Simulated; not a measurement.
## Run report: SiH5ClO, nudged elastic band

- system: SiH5ClO
- method: RKS revPBE/def2-SVP

It belongs to a series of runs on one base structure; here: band between the two ends.

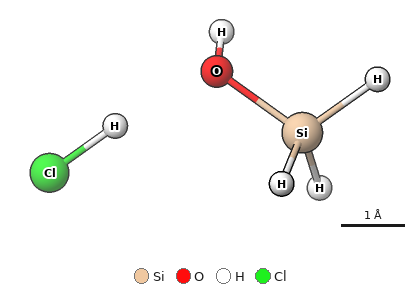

The input geometry (ball-and-stick view, seen at a tilt). Bond lengths as drawn: Cl–H 1.32 Å, H–O 0.97 Å, H–Si 1.50 to 1.51 Å and O–Si 1.71 Å.

The input:
```yaml
crystal:
  periodic: [false, false, false]
  atoms:
    - { symbol: Si, position_ang: [-0.233102, 0.269157, -0.114026] }
    - { symbol: O, position_ang: [0.023099, -0.125942, 1.530336] }
    - { symbol: H, position_ang: [-0.786093, -0.216166, 2.06614] }
    - { symbol: H, position_ang: [1.137516, 0.424936, -0.693325] }
    - { symbol: H, position_ang: [-1.004239, 1.558294, -0.221625] }
    - { symbol: H, position_ang: [-0.992018, -0.814048, -0.832847] }
    - { symbol: Cl, position_ang: [1.778607, -2.730054, 1.96636] }
    - { symbol: H, position_ang: [1.110329, -1.596779, 1.873786] }
basis:
  gaussian: { orbitals: def2-SVP }
hamiltonian:
  xc: revpbe
neb:
  order_check: false
  images: 7
  f_tol: 0.05
  max_iterations: 60
  final_atoms:
    - { symbol: Si, position_ang: [0.4343594, -0.11112135, -0.44005418] }
    - { symbol: O, position_ang: [-0.67846717, -0.35320246, 2.5480992] }
    - { symbol: H, position_ang: [-1.18965726, -1.17310208, 2.40794961] }
    - { symbol: H, position_ang: [0.96817953, 0.01114658, -1.8397244] }
    - { symbol: H, position_ang: [0.44140358, 1.23145885, 0.21826221] }
    - { symbol: H, position_ang: [-0.93092213, -0.72574238, -0.4935259] }
    - { symbol: Cl, position_ang: [1.75550146, -1.40992089, 0.56873183] }
    - { symbol: H, position_ang: [0.2337016, -0.70011827, 2.60506064] }
  initial_path:
    images:
      - { positions_ang: [[-0.233102, 0.269157, -0.114026], [0.023099, -0.125942, 1.530336], [-0.786093, -0.216166, 2.06614], [1.137516, 0.424936, -0.693325], [-1.004239, 1.558294, -0.221625], [-0.992018, -0.814048, -0.832847], [1.778607, -2.730054, 1.96636], [1.110329, -1.596779, 1.873786]] }
      - { positions_ang: [[-0.1775397, 0.20925125, -0.08048719], [0.02082683, -0.10946793, 1.65975184], [-0.8119833, -0.2525683, 2.14540608], [1.19310352, 0.33361916, -0.64050781], [-0.93100868, 1.47793784, -0.26738376], [-0.91840641, -0.89642653, -0.75213086], [1.65341164, -2.52760721, 1.64607069], [1.00569511, -1.46534028, 1.86408002]] }
      - { positions_ang: [[-0.12197741, 0.14934551, -0.04694839], [0.01855466, -0.09299386, 1.78916768], [-0.8378736, -0.28897061, 2.22467215], [1.24869105, 0.24230232, -0.58769062], [-0.85777837, 1.39758168, -0.31314252], [-0.84479482, -0.97880506, -0.67141473], [1.52821627, -2.32516043, 1.32578138], [0.90106122, -1.33390155, 1.85437403]] }
      - { positions_ang: [[-0.06641511, 0.08943976, -0.01340958], [0.0162825, -0.07651979, 1.91858353], [-0.8637639, -0.32537291, 2.30393823], [1.30427857, 0.15098548, -0.53487343], [-0.78454805, 1.31722552, -0.35890128], [-0.77118323, -1.06118359, -0.59069859], [1.40302091, -2.12271364, 1.00549208], [0.79642732, -1.20246283, 1.84466805]] }
      - { positions_ang: [[-0.01085281, 0.02953401, 0.02012923], [0.01401033, -0.06004572, 2.04799937], [-0.8896542, -0.36177521, 2.38320431], [1.3598661, 0.05966864, -0.48205625], [-0.71131774, 1.23686936, -0.40466003], [-0.69757165, -1.14356212, -0.50998245], [1.27782554, -1.92026686, 0.68520277], [0.69179343, -1.0710241, 1.83496206]] }
      - { positions_ang: [[0.10045024, -0.00562983, -0.09491662], [-0.15910905, -0.13333491, 2.17302432], [-0.96465497, -0.56460693, 2.38939063], [1.26194446, 0.04753812, -0.82147328], [-0.42313741, 1.23551674, -0.24892947], [-0.75590927, -1.03910719, -0.50586832], [1.39724452, -1.79268036, 0.65608503], [0.57727047, -0.97829764, 2.02748671]] }
      - { positions_ang: [[0.21175329, -0.04079367, -0.20996248], [-0.33222842, -0.20662409, 2.29804928], [-1.03965573, -0.76743865, 2.39557696], [1.16402281, 0.03540761, -1.16089032], [-0.13495708, 1.23416411, -0.09319891], [-0.81424689, -0.93465225, -0.50175418], [1.5166635, -1.66509387, 0.6269673], [0.46274752, -0.88557118, 2.22001135]] }
      - { positions_ang: [[0.32305634, -0.07595751, -0.32500833], [-0.5053478, -0.27991328, 2.42307424], [-1.1146565, -0.97027036, 2.40176328], [1.06610117, 0.02327709, -1.50030736], [0.15322325, 1.23281148, 0.06253165], [-0.87258451, -0.83019732, -0.49764004], [1.63608248, -1.53750738, 0.59784956], [0.34822456, -0.79284473, 2.412536]] }
      - { positions_ang: [[0.4343594, -0.11112135, -0.44005418], [-0.67846717, -0.35320246, 2.5480992], [-1.18965726, -1.17310208, 2.40794961], [0.96817953, 0.01114658, -1.8397244], [0.44140358, 1.23145885, 0.21826221], [-0.93092213, -0.72574238, -0.4935259], [1.75550146, -1.40992089, 0.56873183], [0.2337016, -0.70011827, 2.60506064]] }
```

Launched with:
```bash
dft run input.yaml --threads 2 --pin off --max-ram 3072MiB --backend cpu --events-out ev --progress --plain --runs-dir out
```

Log:
```
Engine: dft, aarch64-unknown-linux-gnu
Functional definition: revPBE
  parameter kappa = 1.245
  parameter beta = 0.06672455060314922
  exchange = pbe_x(kappa = kappa, mu = beta*pi^2/3)
  correlation = pbe_c(beta = beta)
824 factors; their error is unknown
mean field evaluation 1: about -22512.6709 eV, gradient 4.9e1 eV
mean field evaluation 2: about -22493.2776 eV, gradient 1.1e2 eV
mean field evaluation 4: about -22516.9793 eV, gradient 3.4e0 eV
mean field evaluation 8: about -22517.0084 eV, gradient 2.9e-2 eV
mean field evaluation 16: about -22516.9574 eV, gradient 2.2e-5 eV
mean field -22516.95744145 eV, -827.4829234312 hartree, gradient 2.2e-5 eV, S^2 0.000000; 0 other end points of the search recorded, 0 dependent functions left out
the calculation of the forces begins
reference -22516.95748151 eV, -827.4829249037 hartree; 22, 22 occupied and 53, 53 virtual orbitals, 824 factors
824 factors; their error is unknown
mean field evaluation 32: about -22517.0010 eV, gradient 4.9e-5 eV
mean field -22517.00102800 eV, -827.4845252076 hartree, gradient 4.9e-5 eV, S^2 0.000000; 0 other end points of the search recorded, 0 dependent functions left out
[... from here on the field's lines of each further geometry are left out, up to the last ...]
NEB iter   1: max|band force component| = 5.096e0 eV/Å  barrier→ = 2.1525 eV  barrier← = 2.1961 eV  Δτ_max = 0.1983 Å  (220 SCF iters)
NEB iter   2: max|band force component| = 1.527e0 eV/Å  barrier→ = 1.2807 eV  barrier← = 1.3243 eV  Δτ_max = 0.2000 Å  (197 SCF iters)
NEB iter   3: max|band force component| = 6.149e-1 eV/Å  barrier→ = 0.9734 eV  barrier← = 1.0170 eV  Δτ_max = 0.1942 Å  (196 SCF iters)
NEB iter   4: max|band force component| = 7.492e-1 eV/Å  barrier→ = 0.9999 eV  barrier← = 1.0435 eV  Δτ_max = 0.0955 Å  (192 SCF iters)
NEB iter   5: max|band force component| = 3.793e-1 eV/Å  barrier→ = 0.9617 eV  barrier← = 1.0053 eV  CI = image 4  Δτ_max = 0.1012 Å  (187 SCF iters)
NEB iter   6: max|band force component| = 5.050e-1 eV/Å  barrier→ = 0.9325 eV  barrier← = 0.9760 eV  CI = image 4  Δτ_max = 0.0501 Å  (186 SCF iters)
NEB iter   7: max|band force component| = 4.221e-1 eV/Å  barrier→ = 0.9135 eV  barrier← = 0.9571 eV  CI = image 4  Δτ_max = 0.1005 Å  (185 SCF iters)
NEB iter   8: max|band force component| = 2.223e-1 eV/Å  barrier→ = 0.8839 eV  barrier← = 0.9275 eV  CI = image 4  Δτ_max = 0.1005 Å  (188 SCF iters)
NEB iter   9: max|band force component| = 1.947e-1 eV/Å  barrier→ = 0.8604 eV  barrier← = 0.9040 eV  CI = image 4  Δτ_max = 0.1002 Å  (187 SCF iters)
NEB iter  10: max|band force component| = 6.881e-1 eV/Å  barrier→ = 0.8464 eV  barrier← = 0.8900 eV  CI = image 4  Δτ_max = 0.0503 Å  (184 SCF iters)
NEB iter  11: max|band force component| = 1.974e-1 eV/Å  barrier→ = 0.8388 eV  barrier← = 0.8824 eV  CI = image 4  Δτ_max = 0.1009 Å  (184 SCF iters)
NEB iter  12: max|band force component| = 6.093e-1 eV/Å  barrier→ = 0.8347 eV  barrier← = 0.8782 eV  CI = image 4  Δτ_max = 0.0499 Å  (187 SCF iters)
NEB iter  13: max|band force component| = 1.469e-1 eV/Å  barrier→ = 0.8349 eV  barrier← = 0.8785 eV  CI = image 4  Δτ_max = 0.0993 Å  (187 SCF iters)
NEB iter  14: max|band force component| = 1.577e-1 eV/Å  barrier→ = 0.8338 eV  barrier← = 0.8774 eV  CI = image 4  Δτ_max = 0.0502 Å  (176 SCF iters)
NEB iter  15: max|band force component| = 1.602e-1 eV/Å  barrier→ = 0.8338 eV  barrier← = 0.8774 eV  CI = image 4  Δτ_max = 0.0497 Å  (181 SCF iters)
NEB iter  16: max|band force component| = 1.273e-1 eV/Å  barrier→ = 0.8337 eV  barrier← = 0.8773 eV  CI = image 4  Δτ_max = 0.0988 Å  (183 SCF iters)
NEB iter  17: max|band force component| = 1.710e-1 eV/Å  barrier→ = 0.8336 eV  barrier← = 0.8772 eV  CI = image 4  Δτ_max = 0.0497 Å  (171 SCF iters)
NEB iter  18: max|band force component| = 1.488e-1 eV/Å  barrier→ = 0.8336 eV  barrier← = 0.8772 eV  CI = image 4  Δτ_max = 0.0250 Å  (166 SCF iters)
NEB iter  19: max|band force component| = 1.246e-1 eV/Å  barrier→ = 0.8336 eV  barrier← = 0.8772 eV  CI = image 4  Δτ_max = 0.0249 Å  (158 SCF iters)
NEB iter  20: max|band force component| = 1.102e-1 eV/Å  barrier→ = 0.8335 eV  barrier← = 0.8771 eV  CI = image 4  Δτ_max = 0.0499 Å  (155 SCF iters)
NEB iter  21: max|band force component| = 9.074e-2 eV/Å  barrier→ = 0.8335 eV  barrier← = 0.8771 eV  CI = image 4  Δτ_max = 0.1006 Å  (152 SCF iters)
NEB iter  22: max|band force component| = 1.316e-1 eV/Å  barrier→ = 0.8335 eV  barrier← = 0.8771 eV  CI = image 4  Δτ_max = 0.0500 Å  (156 SCF iters)
NEB iter  23: max|band force component| = 7.871e-2 eV/Å  barrier→ = 0.8335 eV  barrier← = 0.8771 eV  CI = image 4  Δτ_max = 0.0991 Å  (150 SCF iters)
NEB iter  24: max|band force component| = 9.661e-2 eV/Å  barrier→ = 0.8335 eV  barrier← = 0.8771 eV  CI = image 4  Δτ_max = 0.0496 Å  (150 SCF iters)
NEB iter  25: max|band force component| = 5.099e-2 eV/Å  barrier→ = 0.8335 eV  barrier← = 0.8771 eV  CI = image 4  Δτ_max = 0.0498 Å  (151 SCF iters)
the calculation of the forces begins
reference -22516.93641433 eV, -827.4821506991 hartree; 22, 22 occupied and 53, 53 virtual orbitals, 824 factors
824 factors; their error is unknown
mean field -22516.12392589 eV, -827.4522922995 hartree, gradient 1.7e-5 eV, S^2 0.000000; 1 other end points of the search recorded, 0 dependent functions left out
the calculation of the forces begins
reference -22516.12396281 eV, -827.4522936563 hartree; 22, 22 occupied and 53, 53 virtual orbitals, 824 factors
NEB iter  26: max|band force component| = 3.498e-2 eV/Å  barrier→ = 0.8335 eV  barrier← = 0.8771 eV  CI = image 4  Δτ_max = 0.0000 Å  (329 SCF iters)
```

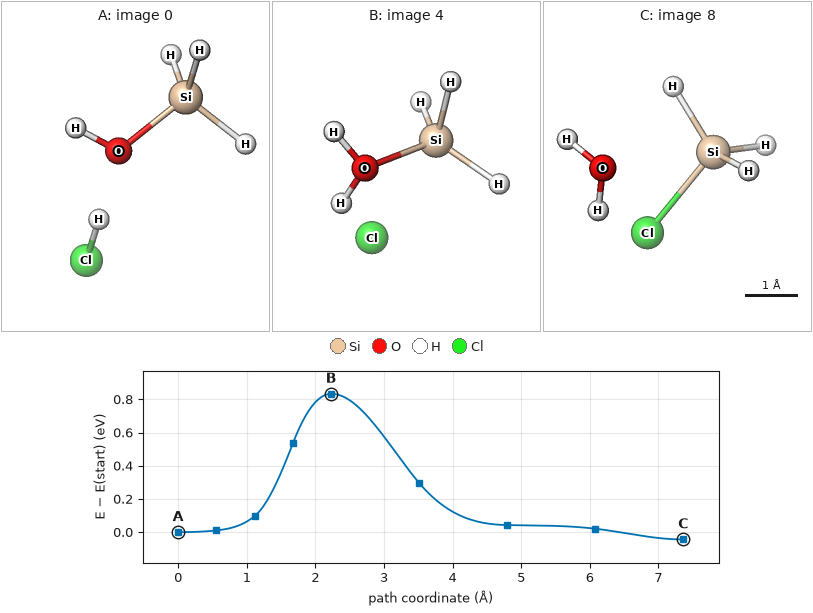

Images of the last band (counted from 0; ball-and-stick, seen at a tilt) above the energy along the path; the line is a cubic interpolation that uses the forces. The highest image is number 4, 0.834 eV above the start and 0.877 eV above the end (the climbing image); the end lies 0.044 eV below the start. The path is 7.36 Å long. The band converged in 26 iterations.

```
Total energy: -22516.12396281 eV, -827.4522936563 hartree
Atom 0 at     0.092782    -0.187099    -0.044969 Å, force     0.000125    -0.000181     0.001303 eV/Å
Atom 1 at     0.086768    -0.079667     1.901267 Å, force     0.000118     0.000614    -0.000722 eV/Å
Atom 2 at    -0.795692    -0.002483     2.321140 Å, force    -0.000196    -0.000099    -0.000352 eV/Å
Atom 3 at     1.344528     0.351629    -0.658207 Å, force     0.000081     0.000006    -0.000153 eV/Å
Atom 4 at    -0.840539     1.021057    -0.001114 Å, force    -0.000054     0.000102    -0.000012 eV/Å
Atom 5 at    -0.735007    -1.173792    -0.814063 Å, force    -0.000211    -0.000089    -0.000180 eV/Å
Atom 6 at     1.348155    -2.151541     0.816291 Å, force    -0.000062     0.000253    -0.000118 eV/Å
Atom 7 at     0.533103    -1.008705     2.054455 Å, force     0.000198    -0.000605     0.000234 eV/Å
Dipole moment:    -0.545596     0.389887     0.424372 e Å
this run last wrote the band of iteration 26 to [file]
```

The last band as extended XYZ (Å, eV, eV/Å):
```
8
Properties=species:S:1:pos:R:3:forces:R:3 image=0 energy=-22516.95744
Si   -0.2331    0.2692   -0.1140    0.0034  -0.0055   0.0121
O     0.0231   -0.1259    1.5303   -0.0062   0.0041  -0.0094
H    -0.7861   -0.2162    2.0661    0.0019  -0.0017  -0.0024
H     1.1375    0.4249   -0.6933    0.0025   0.0026  -0.0009
H    -1.0042    1.5583   -0.2216    0.0019  -0.0040  -0.0024
H    -0.9920   -0.8140   -0.8328   -0.0063   0.0050   0.0003
Cl    1.7786   -2.7301    1.9664   -0.0094   0.0189  -0.0024
H     1.1103   -1.5968    1.8738    0.0122  -0.0196   0.0052
8
Properties=species:S:1:pos:R:3:forces:R:3 image=1 energy=-22516.94673
Si   -0.1829    0.2176   -0.0518   -0.0060   0.0086  -0.0044
O     0.0036   -0.0250    1.6335    0.0002  -0.0010  -0.0074
H    -0.8289   -0.0767    2.1378    0.0015  -0.0106  -0.0048
H     1.2044    0.4255   -0.5708   -0.0061   0.0050  -0.0059
H    -1.0310    1.4370   -0.2972   -0.0026   0.0122  -0.0029
H    -0.8314   -0.9672   -0.7142   -0.0106   0.0115  -0.0058
Cl    1.6766   -2.6837    1.6087    0.0110  -0.0173   0.0289
H     1.0237   -1.5582    1.8289    0.0125  -0.0084   0.0023
8
Properties=species:S:1:pos:R:3:forces:R:3 image=2 energy=-22516.86022
Si   -0.1116    0.1251    0.0042   -0.0712   0.1011  -0.0007
O    -0.0003   -0.0234    1.7193   -0.0202   0.0357  -0.0501
H    -0.8470    0.0312    2.1992   -0.0125   0.0045  -0.0351
H     1.2758    0.3791   -0.4940   -0.0383   0.0209   0.0395
H    -1.0000    1.3066   -0.2488   -0.0566   0.1008  -0.0991
H    -0.7096   -1.0869   -0.6552   -0.0165   0.0406   0.0519
Cl    1.5494   -2.4922    1.2564    0.0951  -0.1612   0.1367
H     0.8774   -1.4701    1.7936    0.1202  -0.1425  -0.0430
8
Properties=species:S:1:pos:R:3:forces:R:3 image=3 energy=-22516.42082
Si   -0.0124   -0.0246    0.0049   -0.2249   0.3206   0.0973
O     0.0430   -0.0743    1.7955   -0.0723   0.0247  -0.2157
H    -0.8115    0.0302    2.2596   -0.0108   0.0825  -0.1169
H     1.3224    0.3419   -0.5654   -0.0677  -0.0308   0.1616
H    -0.9183    1.1603   -0.0937   -0.1743   0.2705  -0.1915
H    -0.7023   -1.1455   -0.7226    0.0476   0.0351   0.2073
Cl    1.4052   -2.2583    1.0441    0.1253  -0.2104   0.4661
H     0.7079   -1.2603    1.8526    0.3771  -0.4921  -0.4083
8
Properties=species:S:1:pos:R:3:forces:R:3 image=4 energy=-22516.12393
Si    0.0928   -0.1871   -0.0450    0.0001  -0.0002   0.0013
O     0.0868   -0.0797    1.9013    0.0001   0.0006  -0.0007
H    -0.7957   -0.0025    2.3211   -0.0002  -0.0001  -0.0004
H     1.3445    0.3516   -0.6582    0.0001   0.0000  -0.0002
H    -0.8405    1.0211   -0.0011   -0.0001   0.0001   0.0000
H    -0.7350   -1.1738   -0.8141   -0.0002  -0.0001  -0.0002
Cl    1.3482   -2.1515    0.8163   -0.0001   0.0003  -0.0001
H     0.5331   -1.0087    2.0545    0.0002  -0.0006   0.0002
8
Properties=species:S:1:pos:R:3:forces:R:3 image=5 energy=-22516.66146
Si    0.1572   -0.3719   -0.3522    0.0061  -0.0693  -0.1727
O     0.1931    0.1202    2.4441    0.0955   0.1322   0.2808
H    -0.7695   -0.0331    2.4898    0.0047   0.0129   0.0905
H     1.3311    0.4678   -0.7436    0.0026   0.0177  -0.0580
H    -0.9053    0.5224    0.2211   -0.0046  -0.2683   0.0959
H    -0.5198   -1.0618   -1.4919    0.0964   0.0435  -0.3350
Cl    1.0003   -2.0822    0.6287   -0.2090   0.0304  -0.0819
H     0.5470   -0.7920    2.3788    0.0082   0.1008   0.1804
8
Properties=species:S:1:pos:R:3:forces:R:3 image=6 energy=-22516.91456
Si    0.2852   -0.3646   -0.6713    0.0281   0.0016  -0.0035
O    -0.1681    0.0917    2.9934   -0.0074  -0.0222  -0.0031
H    -1.0109   -0.3960    2.9329   -0.0041   0.0087   0.0237
H     1.3531    0.4649   -1.3233   -0.0176  -0.0028   0.0008
H    -0.5290    0.4507    0.2834    0.0046  -0.0036  -0.0093
H    -0.5808   -1.0087   -1.7132   -0.0064   0.0030  -0.0233
Cl    1.2230   -1.8979    0.4251   -0.0081   0.0018   0.0080
H     0.4617   -0.5706    2.6478    0.0109   0.0135   0.0067
8
Properties=species:S:1:pos:R:3:forces:R:3 image=7 energy=-22516.93638
Si    0.3996   -0.2134   -0.6233    0.0098  -0.0001   0.0040
O    -0.5142   -0.1532    2.8430   -0.0115  -0.0181  -0.0079
H    -1.1509   -0.8901    2.8979   -0.0094  -0.0093   0.0020
H     1.2718    0.2851   -1.7380   -0.0058  -0.0084  -0.0226
H    -0.0124    0.9041    0.2783    0.0207   0.0197  -0.0030
H    -0.7966   -0.9223   -1.1874   -0.0128   0.0022   0.0225
Cl    1.5224   -1.6165    0.4758    0.0104   0.0077   0.0065
H     0.3144   -0.6244    2.6286   -0.0014   0.0063  -0.0015
8
Properties=species:S:1:pos:R:3:forces:R:3 image=8 energy=-22517.00103
Si    0.4344   -0.1111   -0.4401    0.0033  -0.0005  -0.0071
O    -0.6785   -0.3532    2.5481    0.0038  -0.0222  -0.0038
H    -1.1897   -1.1731    2.4080   -0.0012   0.0137   0.0028
H     0.9682    0.0111   -1.8397    0.0003  -0.0024  -0.0016
H     0.4414    1.2315    0.2183   -0.0024  -0.0037   0.0070
H    -0.9309   -0.7257   -0.4935    0.0046   0.0012   0.0028
Cl    1.7555   -1.4099    0.5687   -0.0061   0.0045  -0.0015
H     0.2337   -0.7001    2.6051   -0.0023   0.0093   0.0014
```

Key numbers:

| quantity | value |
| --- | --- |
| outcome | converged |
| highest image above the start | 0.834 eV |
| highest image above the end | 0.877 eV |
| hardware | 2 threads of Arm Neoverse V1, 24 GiB of memory available, shared host |
| wall time | 2.8 min (CPU time 5.4 min) |
| peak memory | 0.16 GiB |

Notes:

Whether the highest image is a saddle point, and of what order, was not checked.
